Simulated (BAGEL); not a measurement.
**BSiH2Cl (SMILES B[Si]Cl) at RASCI/cc-pVDZ (density fitting with cc-pvtz-jkfit, max holes 1, max particles 1, ras first 15, ras sizes (2, 6, 3))**

What is the energy difference between two shapes of BSiH2Cl at RASCI/cc-pVDZ (density fitting with cc-pvtz-jkfit, max holes 1, max particles 1, ras first 15, ras sizes (2, 6, 3))? 

The calculation is run with BAGEL 1.2.2.

8 further runs of the same task are left out: 3 that didn't finish, 5 set aside as unsound or not needed.

**1. The system as given**

BSiH2Cl has 5 atoms, charge 0, and is taken as a triplet. SMILES: `B[Si]Cl`. Geometry: relaxed at GFN2-xTB.

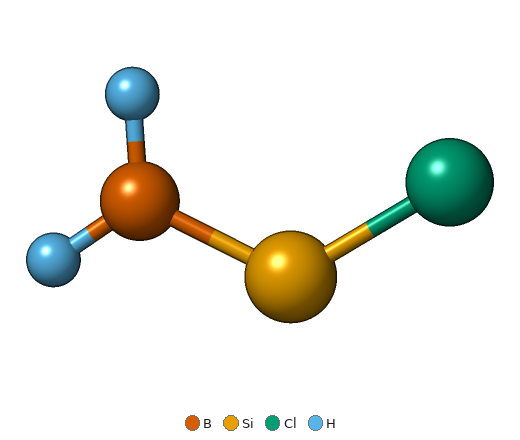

Viewed from a chosen angle; boron orange, silicon amber, chlorine teal, hydrogen blue.

**2. The energy at RASCI/cc-pVDZ (density fitting with cc-pvtz-jkfit, max holes 1, max particles 1, ras first 15, ras sizes (2, 6, 3))**

calc.json

```json
{ "bagel" : [

{
  "title" : "molecule",
  "basis" : "cc-pvdz.json",
  "df_basis" : "cc-pvtz-jkfit",
  "geometry" : [
    { "atom" : "B", "xyz" : [ -1.27386438,  0.69534362, -0.57166105 ] },
    { "atom" : "Si", "xyz" : [  0.63226457, -2.04455139,  0.67567158 ] },
    { "atom" : "Cl", "xyz" : [  4.36789407, -1.75795552,  1.81693387 ] },
    { "atom" : "H", "xyz" : [ -0.34861668,  2.70459493, -0.73213659 ] },
    { "atom" : "H", "xyz" : [ -3.37767758,  0.40256836, -1.18880781 ] }
  ]
},
{ "title" : "hf" },
{ "title" : "ras", "nstate" : 2, "active" : [[15, 16], [17, 18, 19, 20, 21, 22], [23, 24, 25]], "max_holes" : 1, "max_particles" : 1, "nspin" : 2, "thresh" : 1.0e-7 }

]}
```

The basis set cc-pVDZ is read from a file made from the Basis Set Exchange's data (not shown).

Started as:

```sh
BAGEL_NUM_THREADS=1 BAGEL calc.json > calc.out
```

The log of the run:

```text
* using 1 threads per process

  ===============================================================
  ===============================================================

  *** Geometry ***

  { "atom" : "B", "xyz" : [     -1.273864,      0.695344,     -0.571661 ] },
  { "atom" : "Si", "xyz" : [      0.632265,     -2.044551,      0.675672 ] },
  { "atom" : "Cl", "xyz" : [      4.367894,     -1.757956,      1.816934 ] },
  { "atom" : "H", "xyz" : [     -0.348617,      2.704595,     -0.732137 ] },
  { "atom" : "H", "xyz" : [     -3.377678,      0.402568,     -1.188808 ] },

  Number of auxiliary basis functions:      381

  Since a DF basis is specified, we compute 2- and 3-index integrals:
    o Being stored without compression. Storage requirement is 0.011 GB

  Number of basis functions:       60
  Number of electrons      :       38

    * METHOD: MOLECULE                             0.08

[... 13 lines left out ...]
    * SCF iteration converged.
[... 1 line left out ...]
    * Permanent dipole moment:
[... 196 lines left out ...]
     23  0 *    -774.24294669     4.91e-08      0.01
     23  1      -774.08877692     1.55e-07      0.00
                 * taskaa                                      0.00
                 * taskbb                                      0.00
                 * taskab                                      0.01

     24  0 *    -774.24294669     4.90e-08      0.01
     24  1 *    -774.08877692     6.16e-08      0.00

     * ci vector   0, <S^2> = 2.0000, E =     -774.24294669
       22-22aa..-...    -0.9808899392
       22-2aa2..-...    -0.0809123619
       22-2a.2a.-...    -0.0602196351
       22-22a...-a..     0.0569861777

     * ci vector   1, <S^2> = 2.0000, E =     -774.08877692
       22-22.aa.-...     0.8949377946
       22-2aa2..-...     0.3464978462
       a2-22a2..-...     0.1393689771
       22-a2a2..-...     0.1195895810
       22-2aaa..-b..    -0.0611013107
       22-22..a.-a..     0.0516181308

    * METHOD: RAS                                  0.42

  ===============================================================
```

It took 1.2 s on 1 thread of AMD EPYC 9R45 (Zen 5), shared host; peak memory 0.14 GiB.

**3. The distorted shape**

rasci.json

```json
{ "bagel" : [

{
  "title" : "molecule",
  "basis" : "cc-pvdz.json",
  "df_basis" : "cc-pvtz-jkfit",
  "angstrom" : false,
  "geometry" : [
    { "atom" : "B", "xyz" : [    -1.44550065,     0.73280745,    -0.54321689 ] },
    { "atom" : "Si", "xyz" : [     0.70910461,    -1.99193196,     0.71848521 ] },
    { "atom" : "Cl", "xyz" : [     4.30757401,    -1.80898758,     1.80489821 ] },
    { "atom" : "H", "xyz" : [    -0.60050961,     2.69266131,    -0.55006904 ] },
    { "atom" : "H", "xyz" : [    -3.75641082,     0.43515290,    -1.23571270 ] }
  ]
},

{ "title" : "hf" },

{ "title" : "ras", "nstate" : 2, "active" : [[15, 16], [17, 18, 19, 20, 21, 22], [23, 24, 25]], "max_holes" : 1, "max_particles" : 1, "nspin" : 2, "thresh" : 1.0e-7 }

]}
```

The basis set cc-pVDZ is read from a file made from the Basis Set Exchange's data (not shown).

Started as:

```sh
BAGEL_NUM_THREADS=1 BAGEL rasci.json > rasci.out
```

The log of the run:

```text
* using 1 threads per process

  ===============================================================
  ===============================================================

  *** Geometry ***

  { "atom" : "B", "xyz" : [     -1.445501,      0.732807,     -0.543217 ] },
  { "atom" : "Si", "xyz" : [      0.709105,     -1.991932,      0.718485 ] },
  { "atom" : "Cl", "xyz" : [      4.307574,     -1.808988,      1.804898 ] },
  { "atom" : "H", "xyz" : [     -0.600510,      2.692661,     -0.550069 ] },
  { "atom" : "H", "xyz" : [     -3.756411,      0.435153,     -1.235713 ] },

  Number of auxiliary basis functions:      381

  Since a DF basis is specified, we compute 2- and 3-index integrals:
    o Being stored without compression. Storage requirement is 0.011 GB

  Number of basis functions:       60
  Number of electrons      :       38

    * METHOD: MOLECULE                             0.08

[... 13 lines left out ...]
    * SCF iteration converged.
[... 1 line left out ...]
    * Permanent dipole moment:
[... 166 lines left out ...]
     18  0 *    -774.23530505     6.42e-08      0.01
     18  1      -774.08883354     2.10e-07      0.00
                 * taskaa                                      0.00
                 * taskbb                                      0.00
                 * taskab                                      0.01

     19  0 *    -774.23530505     6.41e-08      0.01
     19  1 *    -774.08883354     8.48e-08      0.00

     * ci vector   0, <S^2> = 2.0000, E =     -774.23530505
       22-22aa..-...    -0.9800088538
       22-2aa2..-...    -0.0795962185
       22-22a...-a..     0.0548176531
       22-2a.2a.-...     0.0539162286

     * ci vector   1, <S^2> = 2.0000, E =     -774.08883354
       22-22.aa.-...     0.8708761526
       22-22a.a.-...     0.3122013107
       22-2aa2..-...    -0.2240614427
       22-a2a2..-...    -0.1727885876
       22-2a2a..-...     0.0895364545
       2a-22a2..-...    -0.0673357983
       22-a22a..-...     0.0642506469
       22-22a...-a..     0.0559946248

    * METHOD: RAS                                  0.42

  ===============================================================
```

It took 1.3 s on 1 thread of AMD EPYC 9R45 (Zen 5), shared host; peak memory 0.14 GiB.

**4. Summary of results**

Level: RASCI/cc-pVDZ (density fitting with cc-pvtz-jkfit, max holes 1, max particles 1, ras first 15, ras sizes (2, 6, 3)).

| quantity | value |
| --- | --- |
| first shape: energy of the lowest of 2 roots | -774.24295 Eh |
| first shape: lowest excitation energy | 4.20 eV |
| distorted shape: energy of the lowest of 2 roots | -774.23531 Eh |
| distorted shape: lowest excitation energy | 3.99 eV |
| energy change with the atoms displaced | 0.208 eV |

In words: With the atoms displaced the energy rises by 0.21 eV (20.1 kJ/mol). The first shape isn't relaxed at this level, so the change isn't measured from a minimum.
